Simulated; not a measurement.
**Run report: H2Te, geometry relaxation**

The run: geometry relaxation of H2Te, SMILES [TeH2]. Method and program: RHF-CCSD(T), frozen core/def2-TZVPP.

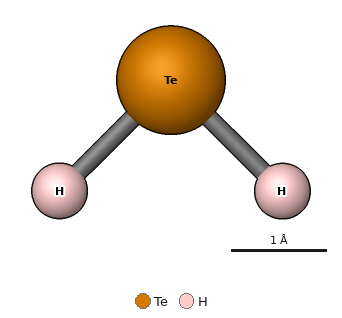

*The structure as given in the input (ball-and-stick view, seen on its broad side).*

Bond lengths as drawn: H–Te 1.66 Å.

### Key numbers

| quantity | value |
| --- | --- |
| outcome | converged |
| total energy | −7309.8053 eV |
| mean-field energy | −7296.8310 eV |
| CCSD correlation | −12.7038 eV |
| (T) correction | −0.2705 eV |
| T1 diagnostic | 0.010 |
| SCF solution under orbital rotations | stable |
| largest force (length of the vector) at the end | under 0.001 eV/Å |
| hardware | 2 threads of Arm Neoverse V1, 112 GiB of memory available, shared host |
| wall time | 51 s (CPU time 98 s) |
| peak memory | 0.32 GiB |

### Input file
```yaml
crystal:
  periodic: [false, false, false]
  atoms:
    - { symbol: Te, position_ang: [1.907e-05, 0.00851444, -4.39e-05] }
    - { symbol: H, position_ang: [-1.18427931, -1.14856647, 0.00109542] }
    - { symbol: H, position_ang: [1.16434024, -1.16862796, 0.00967848] }
basis:
  gaussian: { orbitals: def2-TZVPP }
correlation:
  method: ccsd_t
relax:
  f_tol: 0.002
  max_steps: 40
```

Launch command:
```bash
dft run input.yaml --threads 2 --pin off --max-ram 5120MiB --backend cpu --events-out ev --progress --plain --runs-dir out
```

### The program's output
```
The last accepted step is kept in [file] (removed where the run ends without a failure and the disk answers)
Engine: dft, aarch64-unknown-linux-gnu
Functional definition: HF
  exchange = exact_x
  correlation = 0
684 factors; integrals over basis functions are off by at most 2.7e-4 eV
mean field evaluation 1: about -7296.3816 eV, gradient 8.4e0 eV
mean field evaluation 2: about -7296.3817 eV, gradient 8.4e0 eV
mean field evaluation 4: about -7296.8179 eV, gradient 1.7e0 eV
mean field evaluation 8: about -7296.8281 eV, gradient 1.3e-3 eV
mean field evaluation 16: about -7296.8281 eV, gradient 1.2e-6 eV
mean field -7296.82811435 eV, -268.1534872346 hartree, gradient 1.2e-6 eV, S^2 0.000000; 0 other end points of the search recorded, 0 dependent functions left out
4 core orbitals not correlated: weight in the atoms' cores, before any rotation towards them, 1.000 or more for the frozen orbitals, at most 0.000 for the correlated occupied ones
reference -7296.82811435 eV, -268.1534872346 hartree; 9, 9 occupied and 65, 65 virtual orbitals, 684 factors
second order -12.99839106 eV of doubles, -0.00000000 eV of singles
cycle   1  -12.36935308 eV  change    6.3e-1 eV  update   7.1e-2
cycle   2  -12.69644230 eV  change   -3.3e-1 eV  update   1.9e-2
cycle   3  -12.71207259 eV  change   -1.6e-2 eV  update   8.5e-3
cycle   4  -12.70272026 eV  change    9.4e-3 eV  update   2.1e-3
cycle   5  -12.70437202 eV  change   -1.7e-3 eV  update   7.4e-4
cycle   6  -12.70440569 eV  change   -3.4e-5 eV  update   2.1e-4
cycle   7  -12.70427443 eV  change    1.3e-4 eV  update   5.7e-5
cycle   8  -12.70432492 eV  change   -5.0e-5 eV  update   1.5e-5
cycle   9  -12.70432504 eV  change   -1.2e-7 eV  update   3.8e-6
perturbative correction -0.27145993 eV, -0.0099759684 hartree
the calculation of the forces begins
relax step   1: F+E_penalty+E_count = -7309.80389932 eV  Δ(F+E_penalty+E_count) = +0.000e0 eV  max|allowed force component| = 2.171e-1 eV/Å  Δτ_max = 0.0000 Å  (51 SCF iters, accepted)
these checks for a lower state are left out or cut short: starts, cluster_reference, orbital_swaps, neighbouring_geometries, increment
684 factors; integrals over basis functions are off by at most 2.7e-4 eV
mean field -7296.83117518 eV, -268.1535997181 hartree, gradient 1.1e-6 eV, S^2 0.000000; 0 other end points of the search recorded, 0 dependent functions left out
4 core orbitals not correlated: weight in the atoms' cores, before any rotation towards them, 1.000 or more for the frozen orbitals, at most 0.000 for the correlated occupied ones
reference -7296.83117518 eV, -268.1535997181 hartree; 9, 9 occupied and 65, 65 virtual orbitals, 684 factors
second order -13.00254310 eV of doubles, -0.00000000 eV of singles
cycle   1  -12.37119408 eV  change    6.3e-1 eV  update   7.1e-2
cycle   2  -12.69632992 eV  change   -3.3e-1 eV  update   1.9e-2
cycle   3  -12.71134108 eV  change   -1.5e-2 eV  update   8.3e-3
cycle   4  -12.70212290 eV  change    9.2e-3 eV  update   2.0e-3
cycle   5  -12.70370909 eV  change   -1.6e-3 eV  update   7.2e-4
cycle   6  -12.70374280 eV  change   -3.4e-5 eV  update   2.1e-4
cycle   7  -12.70361683 eV  change    1.3e-4 eV  update   5.4e-5
cycle   8  -12.70366545 eV  change   -4.9e-5 eV  update   1.4e-5
cycle   9  -12.70366521 eV  change    2.5e-7 eV  update   3.7e-6
perturbative correction -0.27012354 eV, -0.0099268569 hartree
the calculation of the forces begins
relax step   2: F+E_penalty+E_count = -7309.80496392 eV  Δ(F+E_penalty+E_count) = -1.065e-3 eV  max|allowed force component| = 1.041e-1 eV/Å  Δτ_max = 0.0089 Å  (33 SCF iters, accepted)
these checks for a lower state are left out or cut short: starts, cluster_reference, orbital_swaps, neighbouring_geometries, increment
684 factors; integrals over basis functions are off by at most 2.7e-4 eV
mean field evaluation 32: about -7296.8311 eV, gradient 1.8e-6 eV
mean field -7296.83106240 eV, -268.1535955735 hartree, gradient 1.8e-6 eV, S^2 0.000000; 0 other end points of the search recorded, 0 dependent functions left out
4 core orbitals not correlated: weight in the atoms' cores, before any rotation towards them, 1.000 or more for the frozen orbitals, at most 0.000 for the correlated occupied ones
reference -7296.83106240 eV, -268.1535955735 hartree; 9, 9 occupied and 65, 65 virtual orbitals, 684 factors
second order -13.00100208 eV of doubles, -0.00000000 eV of singles
cycle   1  -12.37044672 eV  change    6.3e-1 eV  update   7.1e-2
cycle   2  -12.69618632 eV  change   -3.3e-1 eV  update   1.9e-2
cycle   3  -12.71138420 eV  change   -1.5e-2 eV  update   8.4e-3
cycle   4  -12.70212845 eV  change    9.3e-3 eV  update   2.0e-3
cycle   5  -12.70373546 eV  change   -1.6e-3 eV  update   7.2e-4
cycle   6  -12.70376926 eV  change   -3.4e-5 eV  update   2.1e-4
cycle   7  -12.70364133 eV  change    1.3e-4 eV  update   5.5e-5
cycle   8  -12.70369077 eV  change   -4.9e-5 eV  update   1.5e-5
cycle   9  -12.70369074 eV  change    2.0e-8 eV  update   3.7e-6
perturbative correction -0.27052624 eV, -0.0099416561 hartree
the calculation of the forces begins
relax step   3: F+E_penalty+E_count = -7309.80527939 eV  Δ(F+E_penalty+E_count) = -3.155e-4 eV  max|allowed force component| = 2.845e-3 eV/Å  Δτ_max = 0.0033 Å  (33 SCF iters, accepted)
these checks for a lower state are left out or cut short: starts, cluster_reference, orbital_swaps, neighbouring_geometries, increment
684 factors; integrals over basis functions are off by at most 2.7e-4 eV
mean field -7296.83081527 eV, -268.1535864917 hartree, gradient 4.9e-6 eV, S^2 0.000000; 0 other end points of the search recorded, 0 dependent functions left out
4 core orbitals not correlated: weight in the atoms' cores, before any rotation towards them, 1.000 or more for the frozen orbitals, at most 0.000 for the correlated occupied ones
reference -7296.83081527 eV, -268.1535864917 hartree; 9, 9 occupied and 65, 65 virtual orbitals, 684 factors
second order -13.00125152 eV of doubles, -0.00000000 eV of singles
cycle   1  -12.37062794 eV  change    6.3e-1 eV  update   7.1e-2
cycle   2  -12.69639309 eV  change   -3.3e-1 eV  update   1.9e-2
cycle   3  -12.71160607 eV  change   -1.5e-2 eV  update   8.4e-3
cycle   4  -12.70234160 eV  change    9.3e-3 eV  update   2.0e-3
cycle   5  -12.70394959 eV  change   -1.6e-3 eV  update   7.2e-4
cycle   6  -12.70398301 eV  change   -3.3e-5 eV  update   2.1e-4
cycle   7  -12.70385539 eV  change    1.3e-4 eV  update   5.5e-5
cycle   8  -12.70390445 eV  change   -4.9e-5 eV  update   1.5e-5
cycle   9  -12.70390462 eV  change   -1.7e-7 eV  update   3.7e-6
perturbative correction -0.27055898 eV, -0.0099428593 hartree
the calculation of the forces begins
relax step   4: F+E_penalty+E_count = -7309.80527888 eV  Δ(F+E_penalty+E_count) = +5.095e-7 eV  max|allowed force component| = 3.406e-3 eV/Å  Δτ_max = 0.0009 Å  (24 SCF iters, rejected (line search))
these checks for a lower state are left out or cut short: starts, cluster_reference, orbital_swaps, neighbouring_geometries, increment
684 factors; integrals over basis functions are off by at most 2.7e-4 eV
mean field -7296.83096378 eV, -268.1535919491 hartree, gradient 2.1e-6 eV, S^2 0.000000; 0 other end points of the search recorded, 0 dependent functions left out
4 core orbitals not correlated: weight in the atoms' cores, before any rotation towards them, 1.000 or more for the frozen orbitals, at most 0.000 for the correlated occupied ones
reference -7296.83096378 eV, -268.1535919491 hartree; 9, 9 occupied and 65, 65 virtual orbitals, 684 factors
second order -13.00109631 eV of doubles, -0.00000000 eV of singles
cycle   1  -12.37051629 eV  change    6.3e-1 eV  update   7.1e-2
cycle   2  -12.69626812 eV  change   -3.3e-1 eV  update   1.9e-2
cycle   3  -12.71147250 eV  change   -1.5e-2 eV  update   8.4e-3
cycle   4  -12.70221367 eV  change    9.3e-3 eV  update   2.0e-3
cycle   5  -12.70382082 eV  change   -1.6e-3 eV  update   7.2e-4
cycle   6  -12.70385418 eV  change   -3.3e-5 eV  update   2.1e-4
cycle   7  -12.70372666 eV  change    1.3e-4 eV  update   5.5e-5
cycle   8  -12.70377588 eV  change   -4.9e-5 eV  update   1.5e-5
cycle   9  -12.70377606 eV  change   -1.9e-7 eV  update   3.7e-6
perturbative correction -0.27054060 eV, -0.0099421836 hartree
the calculation of the forces begins
relax step   5: F+E_penalty+E_count = -7309.80528044 eV  Δ(F+E_penalty+E_count) = -1.049e-6 eV  max|allowed force component| = 2.914e-5 eV/Å  Δτ_max = 0.0004 Å  (23 SCF iters, accepted)
684 factors; integrals over basis functions are off by at most 2.7e-4 eV
mean field evaluation 64: about -7296.8300 eV, gradient 3.2e-1 eV
mean field -7296.83096378 eV, -268.1535919491 hartree, gradient 2.1e-6 eV, S^2 0.000000; 1 other end points of the search recorded, 0 dependent functions left out
4 core orbitals not correlated: weight in the atoms' cores, before any rotation towards them, 1.000 or more for the frozen orbitals, at most 0.000 for the correlated occupied ones
reference -7296.83096378 eV, -268.1535919491 hartree; 9, 9 occupied and 65, 65 virtual orbitals, 684 factors
second order -13.00109631 eV of doubles, -0.00000000 eV of singles
cycle   1  -12.37051629 eV  change    6.3e-1 eV  update   7.1e-2
cycle   2  -12.69626812 eV  change   -3.3e-1 eV  update   1.9e-2
cycle   3  -12.71147250 eV  change   -1.5e-2 eV  update   8.4e-3
cycle   4  -12.70221367 eV  change    9.3e-3 eV  update   2.0e-3
cycle   5  -12.70382082 eV  change   -1.6e-3 eV  update   7.2e-4
cycle   6  -12.70385418 eV  change   -3.3e-5 eV  update   2.1e-4
cycle   7  -12.70372666 eV  change    1.3e-4 eV  update   5.5e-5
cycle   8  -12.70377588 eV  change   -4.9e-5 eV  update   1.5e-5
cycle   9  -12.70377606 eV  change   -1.9e-7 eV  update   3.7e-6
```

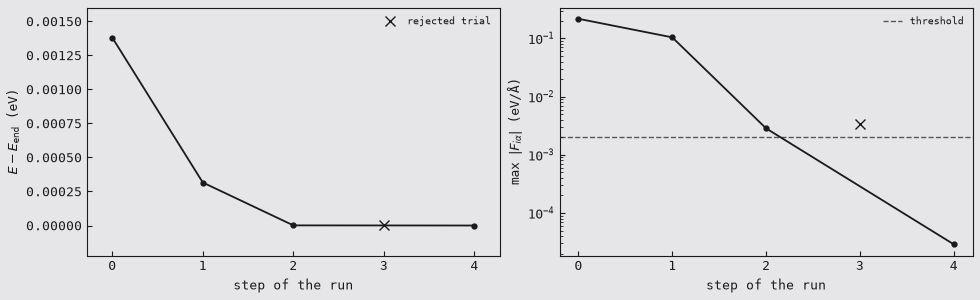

*Progress of the relaxation, step by step (the first geometry is step 0 here and step 1 in the log).*

After 4 geometry steps the energy has fallen by 0.001 eV. Largest force component: 0.22 eV/Å at the start, under 0.0001 eV/Å at the end. The line search rejected the trial step at point 3 (counted from 0) and went back. The largest moves after the best rigid fit, 0.006 Å, are those of H2 and H3. By element the largest moves are H 0.006 Å, Te 0.005 Å. Distances before and after: Te1–H2 1.656 → 1.647 Å. (Atoms are counted from 1 in the order of the input.)

```
perturbative correction -0.27054060 eV, -0.0099421836 hartree
the calculation of the forces begins
Total energy: -7309.80528044 eV, -268.6303892921 hartree
Atom 0 at    -0.000023     0.003590    -0.000021 Å, force     0.000000     0.000022    -0.000000 eV/Å
Atom 1 at    -1.178938    -1.146150     0.001103 Å, force     0.000029    -0.000011     0.000000 eV/Å
Atom 2 at     1.159041    -1.166120     0.009648 Å, force    -0.000029    -0.000011    -0.000000 eV/Å
Dipole moment:    -0.000384    -0.044883     0.000209 e Å
```

### Trajectory as extended XYZ (Å, eV, eV/Å), 5 frames, from step=1 to step=5
```
3
Properties=species:S:1:pos:R:3:forces:R:3 step=1 energy=-7309.80390
Te    0.0000    0.0085    0.0000   -0.0019  -0.2171   0.0010
H    -1.1843   -1.1486    0.0011    0.1081   0.1076  -0.0001
H     1.1643   -1.1686    0.0097   -0.1062   0.1095  -0.0009
3
Properties=species:S:1:pos:R:3:forces:R:3 step=2 energy=-7309.80496
Te    0.0000    0.0015    0.0000    0.0009   0.1041  -0.0005
H    -1.1761   -1.1451    0.0011   -0.0539  -0.0516   0.0000
H     1.1562   -1.1650    0.0096    0.0531  -0.0525   0.0004
3
Properties=species:S:1:pos:R:3:forces:R:3 step=3 energy=-7309.80528
Te    0.0000    0.0033    0.0000    0.0000   0.0028   0.0000
H    -1.1793   -1.1460    0.0011    0.0007  -0.0014   0.0000
H     1.1594   -1.1660    0.0096   -0.0007  -0.0014   0.0000
3
Properties=species:S:1:pos:R:3:forces:R:3 step=4 energy=-7309.80528 accepted=F
Te    0.0000    0.0040    0.0000    0.0000  -0.0034   0.0000
H    -1.1784   -1.1463    0.0011   -0.0014   0.0017   0.0000
H     1.1585   -1.1663    0.0096    0.0015   0.0017   0.0000
3
Properties=species:S:1:pos:R:3:forces:R:3 step=5 energy=-7309.80528
Te    0.0000    0.0036    0.0000    0.0000   0.0000   0.0000
H    -1.1789   -1.1462    0.0011    0.0000   0.0000   0.0000
H     1.1590   -1.1661    0.0096    0.0000   0.0000   0.0000
```
